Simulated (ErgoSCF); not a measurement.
**UOLYP/jorge-DZP run of ZrH4 (SMILES [H][Zr]([H])([H])[H])**

What is the energy difference between two shapes of ZrH4 at UOLYP/jorge-DZP? 

The calculation is run with ErgoSCF 3.8.

7 further runs of the same task are left out: 2 that didn't finish, 5 set aside as unsound or not needed.

## 1. The structure to begin with

ZrH4: 5 atoms, total charge 0, spin state singlet. As SMILES, `[H][Zr]([H])([H])[H]`. The shape comes from GFN2-xTB, which is rough for such elements, and wasn't checked as a minimum.

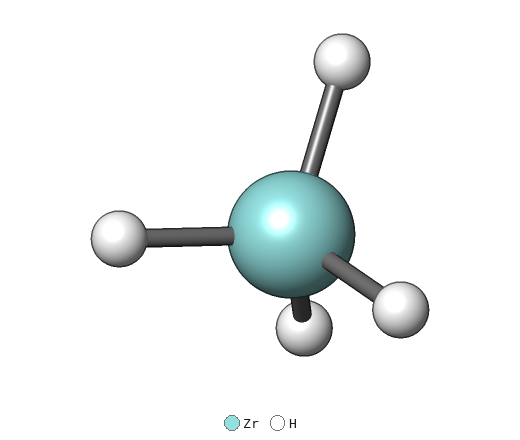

The structure, seen from a chosen angle (zirconium light teal, hydrogen white).

## 2. The energy at UOLYP/jorge-DZP

File ergo.in:

```
set_nthreads("env")
molecule_inline
Zr     0.00128501     0.00738883     0.00153068
H      0.02014448    -0.03607487     3.62581752
H      3.41006748     0.01768784    -1.23015502
H     -1.73106472     2.96333623    -1.17652459
H     -1.70043226    -2.95233802    -1.22066859
EOF
charge = 0
scf.max_number_of_iterations = 80
XC.type = "LMG"
scf.starting_guess_disturbance = 0.1
tmpdir = "."
scf.force_unrestricted = 1
scf.output_mulliken_pop = 1
basis = "jorge-DZP"
run "OLYP"
```

The basis set jorge-DZP is read from a file made from the Basis Set Exchange's data (not shown).

Started as:

```sh
ergo ergo.in
```

Standard output:

```text
[...]
INDF Weighted mixed functional:
[...]
INSC Energy   1 =      -2287.02764641362
[...]
INDE PURIFICATION CONVERGED after 72 iterations
[...]
INDE PURIFICATION CONVERGED after 70 iterations
[...]
INDE PURIFICATION CONVERGED after 55 iterations
[...]
INDE E(LUMO) - E(HOMO) <=          0.15541436128 =          4.22904023309 eV
[...]
INSC Energy  30 =      -3536.58955586058  ( diff      0.000000000001819 )
[...]
RESC CONVERGED after  30 iterations.
RESC FINAL ENERGY:      -3536.58955586058
RESC FINAL <S2> =          0.00000000001
[...]
INSC SCF: dipole_moment_x [atomic units] =       0.00213394
INSC SCF: dipole_moment_y [atomic units] =       0.01271775
INSC SCF: dipole_moment_z [atomic units] =       0.00249997
[...]
```

It took 78 s on 1 thread of Intel Xeon at 2.50GHz (Skylake/Cascade Lake), shared host.

## 3. The distorted shape at the same level

File input.ego:

```
set_nthreads("env")
molecule_inline
Zr    -0.01857034    -0.00999287    -0.02862368
H      0.04743024    -0.06340598     3.63656628
H      3.40495388     0.00360182    -1.11854212
H     -1.74765274     2.98367346    -1.11631413
H     -1.67849443    -2.91075838    -1.25335707
EOF
tmpdir = "."
basis = "jorge-DZP"
scf.max_number_of_iterations = 80
scf.force_unrestricted = 1
scf.output_mulliken_pop = 1
scf.starting_guess_disturbance = 0.1
XC.type = "LMG"
run "OLYP"
```

The basis set jorge-DZP is read from a file made from the Basis Set Exchange's data (not shown).

Started as:

```sh
ergo input.ego
```

Standard output:

```text
[...]
INDF Weighted mixed functional:
[...]
INSC Energy   1 =      -2287.14467372687
[...]
INDE PURIFICATION CONVERGED after 72 iterations
[...]
INDE PURIFICATION CONVERGED after 68 iterations
[...]
INDE PURIFICATION CONVERGED after 55 iterations
[...]
INDE E(LUMO) - E(HOMO) <=          0.15473715711 =          4.21061256873 eV
[...]
INSC Energy  31 =      -3536.58982990369  ( diff     -0.000000000004547 )
[...]
RESC CONVERGED after  31 iterations.
RESC FINAL ENERGY:      -3536.58982990369
RESC FINAL <S2> =          0.00000000000
[...]
INSC SCF: dipole_moment_x [atomic units] =      -0.03308869
INSC SCF: dipole_moment_y [atomic units] =      -0.03151215
INSC SCF: dipole_moment_z [atomic units] =      -0.10611804
[...]
```

Run time: 80 s. Hardware: 1 thread of Intel Xeon at 2.50GHz (Skylake/Cascade Lake), shared host.

## 4. Outcome

At UOLYP/jorge-DZP:

```
                              quantity           value
             first shape: total energy  -3536.58956 Eh
            first shape: dipole moment          0.03 D
         distorted shape: total energy  -3536.58983 Eh
        distorted shape: dipole moment          0.29 D
energy change with the atoms displaced       -0.007 eV
```

With the atoms displaced the energy falls by 0.01 eV (0.7 kJ/mol). The first shape isn't relaxed at this level, so the change isn't measured from a minimum. Mulliken charges (first shape) run from -0.28 on H4 to +1.13 on Zr1.
